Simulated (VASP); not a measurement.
# WS2 (Tungstenite): the relaxed cell at several levels, part 2 of 4

Which functional gives the lattice of WS2 (Tungstenite) as experiment finds it, and is a dearer one worth its cost? The start is a cell from a database of measured crystal structures.

VASP 6.6.1, plane waves and PAW; the level of theory is named at each step.

Still holding for the runs below: This run has no spin polarisation, although W can carry a moment.

So far. Step 2 (Relaxation with LDA): It ends with a largest force of 0.004 eV/Å and a pressure of -0.06 GPa. The volume lies -2.7 % from that of the database's start, which holds the thermal and zero-point expansion of its experiment. The conventional cell has a = 3.131 and c = 12.167 Å.

## Step 3: Relaxation with PBEsol

This step: PBEsol; plane waves and PAW (W, S) (VASP 6.6.1).

PBEsol restores the gradient expansion of exchange and is tuned for the cells of solids.

INCAR reads:

```
SYSTEM = WS2
PREC = Accurate
ENCUT = 520
EDIFF = 1E-06
NELM = 100
ISMEAR = -1
SIGMA = 0.05
LREAL = .FALSE.
ALGO = Normal
GGA = PS
NBANDS = 24
LASPH = .TRUE.
LORBIT = 11
LWAVE = .FALSE.
LCHARG = .FALSE.
KPAR = 4
IBRION = 2
NSW = 60
ISIF = 3
EDIFFG = -0.01
```

POSCAR reads:

```
WS2
1.0
    3.1532000000      0.0000000000      0.0000000000
   -1.5766000000      2.7307513032      0.0000000000
    0.0000000000      0.0000000000     12.3230000000
W S
2 4
Direct
    0.3333333333      0.6666666667      0.2500000000
    0.6666666667      0.3333333333      0.7500000000
    0.3333333333      0.6666666667      0.6225000000
    0.6666666667      0.3333333333      0.1225000000
    0.3333333333      0.6666666667      0.8775000000
    0.6666666667      0.3333333333      0.3775000000
```

KPOINTS reads:

```
Automatic mesh
0
Gamma
10 10 3
0 0 0
```

The projector-augmented-wave data sets are W and S (PBE family, release 64).

On the command line:

```
$ mpirun -np 4 vasp_std
```

What it wrote:

```text
[banner, memory and clock lines left out]
running    4 mpi-ranks, on    1 nodes
 distrk:  each k-point on    1 cores,    4 groups
 distr:  one band on    1 cores,    1 groups

 POSCAR found type information on POSCAR W S
 POSCAR found :  2 types and       6 ions
 [... a notice as in an earlier step ...]

 LDA part: xc-table for (Slater+PW92), standard interpolation
 POSCAR, INCAR and KPOINTS ok, starting setup
 FFT: planning ... GRIDC
 FFT: planning ... GRID_SOFT
 FFT: planning ... GRID
 WAVECAR not read
 entering main loop
       N       E                     dE             d eps       ncg     rms          rms(c)
DAV:   1     0.183792913635E+03    0.18379E+03   -0.16239E+04  1344   0.133E+03
DAV:   2    -0.386532895246E+02   -0.22245E+03   -0.21508E+03  1856   0.286E+02
DAV:   3    -0.530550722321E+02   -0.14402E+02   -0.14314E+02  1816   0.700E+01
DAV:   4    -0.533342858833E+02   -0.27921E+00   -0.27864E+00  1824   0.110E+01
DAV:   5    -0.533405945440E+02   -0.63087E-02   -0.63060E-02  1848   0.148E+00    0.408E+01
DAV:   6    -0.510911280433E+02    0.22495E+01   -0.97934E+00  2000   0.156E+01    0.183E+01
DAV:   7    -0.507997292950E+02    0.29140E+00   -0.33836E+00  1800   0.104E+01    0.893E+00
DAV:   8    -0.506649835840E+02    0.13475E+00   -0.47130E-01  1880   0.442E+00    0.136E+00
DAV:   9    -0.506598169073E+02    0.51667E-02   -0.67343E-02  1840   0.142E+00    0.577E-01
DAV:  10    -0.506581272122E+02    0.16897E-02   -0.14540E-02  1920   0.693E-01    0.347E-01
DAV:  11    -0.506580497237E+02    0.77488E-04   -0.17881E-03  1888   0.249E-01    0.125E-01
DAV:  12    -0.506580238734E+02    0.25850E-04   -0.37675E-04  1872   0.125E-01    0.576E-02
DAV:  13    -0.506580260225E+02   -0.21492E-05   -0.28718E-05  1864   0.296E-02    0.118E-02
DAV:  14    -0.506580255706E+02    0.45187E-06   -0.28901E-06  1520   0.931E-03
   1 F= -.50658026E+02 E0= -.50658025E+02  d E =-.506580E+02
 curvature:   0.00 expect dE= 0.000E+00 dE for cont linesearch  0.000E+00
 trial: gam= 0.00000 g(F)=  0.622E-02 g(S)=  0.187E-01 ort = 0.000E+00 (trialstep = 0.100E+01)
 search vector abs. value=  0.249E-01
 bond charge predicted
       N       E                     dE             d eps       ncg     rms          rms(c)
DAV:   1    -0.506731670709E+02   -0.15141E-01   -0.13993E+00  1392   0.670E+00    0.242E+00
DAV:   2    -0.506515891680E+02    0.21578E-01   -0.81421E-02  1576   0.185E+00    0.183E+00
DAV:   3    -0.506443974786E+02    0.71917E-02   -0.13049E-02  1600   0.567E-01    0.743E-01
DAV:   4    -0.506431488172E+02    0.12487E-02   -0.34058E-03  1608   0.295E-01    0.192E-01
DAV:   5    -0.506431831322E+02   -0.34315E-04   -0.19086E-04  1752   0.742E-02    0.121E-01
DAV:   6    -0.506431774590E+02    0.56732E-05   -0.95784E-05  1744   0.539E-02    0.235E-02
DAV:   7    -0.506431763891E+02    0.10700E-05   -0.58503E-06  1816   0.151E-02    0.133E-02
DAV:   8    -0.506431759798E+02    0.40928E-06   -0.14816E-06  1056   0.687E-03
   2 F= -.50643176E+02 E0= -.50643176E+02  d E =0.148496E-01
[...]
3 F= -.50662054E+02 E0= -.50662054E+02  d E =-.402878E-02
[...]
4 F= -.50663293E+02 E0= -.50663293E+02  d E =-.123870E-02
[...]
5 F= -.50663504E+02 E0= -.50663503E+02  d E =-.144922E-02
[...]
6 F= -.50664577E+02 E0= -.50664577E+02  d E =-.107362E-02
[...]
7 F= -.50667080E+02 E0= -.50667080E+02  d E =-.357667E-02
[...]
8 F= -.50669316E+02 E0= -.50669316E+02  d E =-.581264E-02
 curvature:  -6.26 expect dE=-0.203E-03 dE for cont linesearch -0.479E-04
 ZBRENT: extrapolating
 opt :   8.0728  next Energy=   -50.669382 (dE=-0.588E-02)
 bond charge predicted
       N       E                     dE             d eps       ncg     rms          rms(c)
DAV:   1    -0.506701671431E+02   -0.85035E-03   -0.15073E-01  1360   0.179E+00    0.418E-01
DAV:   2    -0.506696718970E+02    0.49525E-03   -0.81356E-03  1400   0.624E-01    0.205E-01
DAV:   3    -0.506695094246E+02    0.16247E-03   -0.27607E-04  1704   0.100E-01    0.130E-01
DAV:   4    -0.506693857320E+02    0.12369E-03   -0.49000E-04  1400   0.949E-02    0.375E-02
DAV:   5    -0.506693837529E+02    0.19791E-05   -0.23804E-05  1752   0.304E-02    0.294E-02
DAV:   6    -0.506693832083E+02    0.54460E-06   -0.94173E-07   960   0.626E-03
   9 F= -.50669383E+02 E0= -.50669383E+02  d E =-.587964E-02
 curvature:  -8.56 expect dE=-0.280E-04 dE for cont linesearch -0.139E-04
 trial: gam=-0.03172 g(F)=  0.631E-06 g(S)=  0.264E-05 ort = 0.706E-04 (trialstep = 0.219E+01)
 search vector abs. value=  0.188E-05
 reached required accuracy - stopping structural energy minimisation
```

Run time: 4 min. Hardware: 4 MPI ranks of AMD EPYC 7R43, shared host; peak memory 0.93 GiB.

Parts of OUTCAR (step 3):

```text
 Found     28 irreducible k-points:

   NELECT =      36.0000    total number of electrons

 E-fermi :   6.4935

 k-point     1 :       0.0000    0.0000    0.0000
  band No.  band energies     occupation
    ...
     14       3.9096      2.00000
     15       3.9096      2.00000
     16       4.3535      2.00000
     17       4.8168      2.00000
     18       5.9568      1.99996
     19       8.4448      0.00000
     20       8.4448      0.00000
     21       8.4535      0.00000
     22       8.4535      0.00000
     23       8.5481      0.00000
    ...

 k-point     2 :       0.1000   -0.0000    0.0000
  band No.  band energies     occupation
    ...
     14       3.6458      2.00000
     15       3.9052      2.00000
     16       4.6405      2.00000
     17       4.8330      2.00000
     18       5.6853      2.00000
     19       8.1550      0.00000
     20       8.2939      0.00000
     21       8.3813      0.00000
     22       8.3815      0.00000
     23       8.3982      0.00000
    ...

  Total        0.0101907      0.0101907      0.0110023      0.0000000      0.0000000      0.0000000
  in kB        0.1508922      0.1508922      0.1629095      0.0000000      0.0000000      0.0000000
  external PRESSURE =       0.1548979 kB  Pullay stress =       0.0000000 kB

  energy-cutoff  :      520.00
  volume of cell :      108.20
      direct lattice vectors                 reciprocal lattice vectors
     3.142051120 -0.000000000 -0.000000000     0.318263441  0.183749483  0.000000000
    -1.571025560  2.721096090 -0.000000000     0.000000000  0.367498966  0.000000000
     0.000000000 -0.000000000 12.655778897     0.000000000  0.000000000  0.079015287

 POSITION                                       TOTAL-FORCE (eV/Angst)
 -----------------------------------------------------------------------------------
     -0.00000      1.81406      3.16394         0.000000     -0.000000     -0.000000
      1.57103      0.90703      9.49183         0.000000     -0.000000     -0.000000
     -0.00000      1.81406      7.92369        -0.000000     -0.000000      0.001809
      1.57103      0.90703      1.59580         0.000000     -0.000000      0.001809
     -0.00000      1.81406     11.05997        -0.000000      0.000000     -0.001809
      1.57103      0.90703      4.73208        -0.000000      0.000000     -0.001809
 -----------------------------------------------------------------------------------
    total drift:                               -0.000000      0.000000     -0.000000

  FREE ENERGIE OF THE ION-ELECTRON SYSTEM (eV)
  ---------------------------------------------------
  free  energy   TOTEN  =       -50.6693832083 eV

  energy  without entropy=      -50.6693829843  energy(sigma->0) =      -50.66938310

 total charge
# of ion       s       p       d       tot
------------------------------------------
    1        0.570   0.731   4.322   5.623
    2        0.570   0.731   4.322   5.623
    3        1.354   2.346   0.000   3.700
    4        1.354   2.346   0.000   3.700
    5        1.354   2.346   0.000   3.700
    6        1.354   2.346   0.000   3.700
--------------------------------------------------
tot          6.554  10.847   8.644  26.045

[... 9 parts as in an earlier step ...]

[... 5 further parts left out ...]
```

CONTCAR:

```
WS2
   1.00000000000000
     3.1420511200758212   -0.0000000000000000   -0.0000000000000000
    -1.5710255600379106    2.7210960899620598   -0.0000000000000000
     0.0000000000000000   -0.0000000000000000   12.6557788974146028
  W               S
     2     4
Direct
     0.3333333332999970    0.6666666667000030    0.2500000000000000
     0.6666666667000030    0.3333333332999970    0.7500000000000000
     0.3333333332999970    0.6666666667000030    0.6260929567746212
     0.6666666667000030    0.3333333332999970    0.1260929567746210
     0.3333333332999970    0.6666666667000030    0.8739070432253789
     0.6666666667000030    0.3333333332999970    0.3739070432253790
```

The bonds form layers, held to each other by dispersion, which PBEsol lacks, so the spacing between them is unreliable. The PAW data sets were made with PBE, which is usual practice but a small mismatch for other functionals.

Relaxation path:

```
step  energy less that of the first step (eV)  largest force (eV/Å)  pressure (GPa)  volume (Å³)
   1                                   0.0000                0.1795           -1.29       106.11
   2                                   0.0149                0.3539            3.41       103.93
   3                                  -0.0040                0.0156            0.13       105.41
   4                                  -0.0053                0.0520            0.16       105.45
   5                                  -0.0055                0.0774            0.18       105.48
   6                                  -0.0066                0.0705            0.16       105.72
   7                                  -0.0091                0.0516            0.09       106.45
   8                                  -0.0113                0.0104            0.01       107.92
   9                                  -0.0114                0.0018            0.02       108.20
```

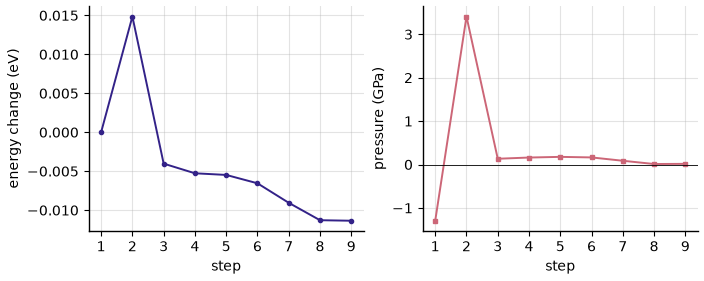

Energy and pressure along the relaxation.

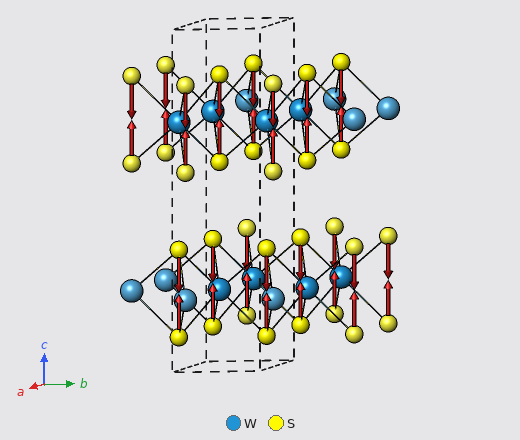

Displacements in the relaxation, exaggerated, measured against the changing cell; the longest in the cell stands for 0.05 Å. 2×2×1 cells are drawn. Some periodic images of atoms are drawn too.

```
conventional cell, symmetrised  before   after  change
                         a (Å)   3.153   3.142  -0.4 %
                         b (Å)   3.153   3.142  -0.4 %
                         c (Å)  12.323  12.656  +2.7 %
              volume (Å³/atom)   17.68   18.03  +2.0 %
```

The atoms that moved most (Å, as changes of fractional coordinates times the final cell):

```
atom     dx     dy      dz  length
  S4  0.000  0.000   0.045   0.045
  S3  0.000  0.000   0.045   0.045
  S6  0.000  0.000  -0.045   0.045
  S5  0.000  0.000  -0.045   0.045
```

The relaxed structure:

```xyz
6
Lattice="3.1421 0.0000 0.0000 -1.5710 2.7211 0.0000 0.0000 0.0000 12.6558" Properties=species:S:1:pos:R:3 pbc="T T T"
W     0.0000    1.8141    3.1639
W     1.5710    0.9070    9.4918
S     0.0000    1.8141    7.9237
S     1.5710    0.9070    1.5958
S     0.0000    1.8141   11.0600
S     1.5710    0.9070    4.7321
```

Numbers from this step:

- free energy (TOTEN): -50.6694 eV
- Fermi energy: 6.494 eV
- pressure: 0.01549 GPa
- SCF cycles over all ionic steps: 74
- gap on the k-mesh: 1.184 eV
- least direct gap on the k-mesh: 2.206 eV

It ends at 18.03 Å³/atom, +2.0 % from the start, with 0.02 GPa left. The conventional cell has a = 3.142 and c = 12.656 Å.

## Step 4: Relaxation with PBE

This step: PBE; plane waves and PAW (W, S) (VASP 6.6.1).

PBE, the usual starting point, adds the gradient of the density.

INCAR, as its differences from that of step 3:

```diff
@@ -9,3 +9,3 @@
 ALGO = Normal
-GGA = PS
+GGA = PE
 NBANDS = 24
```

POSCAR is that of step 3.

KPOINTS is that of step 3.

On the command line:

```
$ mpirun -np 4 vasp_std
```

What it wrote:

```text
[banner, memory and clock lines left out]
running    4 mpi-ranks, on    1 nodes
[...]
LDA part: xc-table for (Slater+PW92), standard interpolation
 POSCAR, INCAR and KPOINTS ok, starting setup
[...]
entering main loop
       N       E                     dE             d eps       ncg     rms          rms(c)
DAV:   1     0.188457574438E+03    0.18846E+03   -0.16267E+04  1344   0.133E+03
DAV:   2    -0.353252627085E+02   -0.22378E+03   -0.21644E+03  1848   0.287E+02
DAV:   3    -0.498575727392E+02   -0.14532E+02   -0.14446E+02  1816   0.703E+01
DAV:   4    -0.501407050514E+02   -0.28313E+00   -0.28257E+00  1824   0.110E+01
[...]
DAV:  12    -0.473302866576E+02   -0.23987E-04   -0.38389E-04  1872   0.123E-01    0.551E-02
DAV:  13    -0.473302943791E+02   -0.77215E-05   -0.26076E-05  1808   0.302E-02    0.175E-02
DAV:  14    -0.473302939137E+02    0.46545E-06   -0.19771E-06  1416   0.802E-03
   1 F= -.47330294E+02 E0= -.47330294E+02  d E =-.473303E+02
[... from here on, the cycles between the ionic steps are left out ...]
   2 F= -.47273473E+02 E0= -.47273473E+02  d E =0.568205E-01
   3 F= -.47354910E+02 E0= -.47354909E+02  d E =-.246158E-01
   4 F= -.47368630E+02 E0= -.47368629E+02  d E =-.137201E-01
   5 F= -.47373112E+02 E0= -.47373111E+02  d E =-.182020E-01
   6 F= -.47382932E+02 E0= -.47382932E+02  d E =-.982023E-02
   7 F= -.47406307E+02 E0= -.47406307E+02  d E =-.331951E-01
   8 F= -.47433389E+02 E0= -.47433389E+02  d E =-.602774E-01
   9 F= -.47441019E+02 E0= -.47441019E+02  d E =-.679073E-01
  10 F= -.47450093E+02 E0= -.47450093E+02  d E =-.907404E-02
  11 F= -.47450580E+02 E0= -.47450580E+02  d E =-.956079E-02
[...]
reached required accuracy - stopping structural energy minimisation
```

Elapsed: 5.6 min, on 4 MPI ranks; peak memory 0.93 GiB; 22 min of CPU time.

Parts of OUTCAR (step 4):

```text
  Total       -0.0368996     -0.0368996      0.0318594     -0.0000000      0.0000000      0.0000000
  in kB       -0.4690062     -0.4690062      0.4049443     -0.0000000      0.0000000      0.0000000
  external PRESSURE =      -0.1776894 kB  Pullay stress =       0.0000000 kB

 POSITION                                       TOTAL-FORCE (eV/Angst)
 -----------------------------------------------------------------------------------
     -0.00000      1.83763      3.59192         0.000000      0.000000      0.000000
      1.59143      0.91881     10.77575        -0.000000      0.000000      0.000000
     -0.00000      1.83763      9.20647        -0.000000     -0.000000     -0.003250
      1.59143      0.91881      2.02263         0.000000     -0.000000     -0.003250
     -0.00000      1.83763     12.34504        -0.000000      0.000000      0.003250
      1.59143      0.91881      5.16120         0.000000      0.000000      0.003250
 -----------------------------------------------------------------------------------
    total drift:                               -0.000000      0.000000     -0.000000

  FREE ENERGIE OF THE ION-ELECTRON SYSTEM (eV)
  ---------------------------------------------------
  free  energy   TOTEN  =       -47.4505797096 eV

  energy  without entropy=      -47.4505797063  energy(sigma->0) =      -47.45057971

[... 2 parts as in an earlier step ...]

[... 2 further parts left out ...]
[key lines of the parts left out:]
E-fermi :   4.9693
```

The bonds form layers, held to each other by dispersion, which PBE lacks, so the spacing between them is unreliable. After so large a change of volume the plane waves of the start cell no longer fit, so the final stress carries a basis-set error.

Step by step:

```
step  energy less that of the first step (eV)  largest force (eV/Å)  pressure (GPa)  volume (Å³)
   1                                   0.0000                0.0575            3.69       106.11
   2                                   0.0568                0.9709           -5.71       112.48
   3                                  -0.0246                0.3273            0.09       108.31
   4                                  -0.0383                0.1876            0.04       109.27
   5                                  -0.0428                0.0318            0.01       110.33
   6                                  -0.0526                0.0264           -0.03       110.95
   7                                  -0.0760                0.0057           -0.04       112.81
   8                                  -0.1031                0.0542            0.24       116.51
   9                                  -0.1107                0.2944            1.73       123.83
  10                                  -0.1198                0.0652           -0.41       126.58
  11                                  -0.1203                0.0032           -0.02       126.05
```

```
     cell as run  before   after   change
           a (Å)   3.153   3.183   +0.9 %
           b (Å)   3.153   3.183   +0.9 %
           c (Å)  12.323  14.368  +16.6 %
volume (Å³/atom)   17.68   21.01  +18.8 %
```

The atoms that moved most (Å, as changes of fractional coordinates times the final cell):

```
atom     dx     dy      dz  length
  S4  0.000  0.000   0.263   0.263
  S3  0.000  0.000   0.263   0.263
  S6  0.000  0.000  -0.263   0.263
  S5  0.000  0.000  -0.263   0.263
```

Final coordinates:

```xyz
6
Lattice="3.1829 0.0000 0.0000 -1.5914 2.7564 0.0000 0.0000 0.0000 14.3677" Properties=species:S:1:pos:R:3 pbc="T T T"
W     0.0000    1.8376    3.5919
W     1.5914    0.9188   10.7758
S     0.0000    1.8376    9.2065
S     1.5914    0.9188    2.0226
S     0.0000    1.8376   12.3450
S     1.5914    0.9188    5.1612
```

It ends at 21.01 Å³/atom, +18.8 % from the start, with -0.02 GPa left. The conventional cell has a = 3.183 and c = 14.368 Å. That is far more than a functional's usual error.

(Continued in part 3 of 4.)

[Lines on the potential files, build, host, timing and source positions are cut from VASP's logs without a mark.]

[Logs are printed without paths, hosts, clocks, repeated set-up lines and the standing remarks that a program may print on its own settings, such as how far it seeks lower states.]

[Hosts, paths, dates, database ids (printed as entryN), source tags and the programs' standing remarks are cut or masked in the printed files.]

[A measured line is paired with the nearest computed mode of its activity, which favours agreement.]

[In band tables of VASP the shares of atoms and orbitals are scaled to a sum of 1 inside the atoms' spheres.]
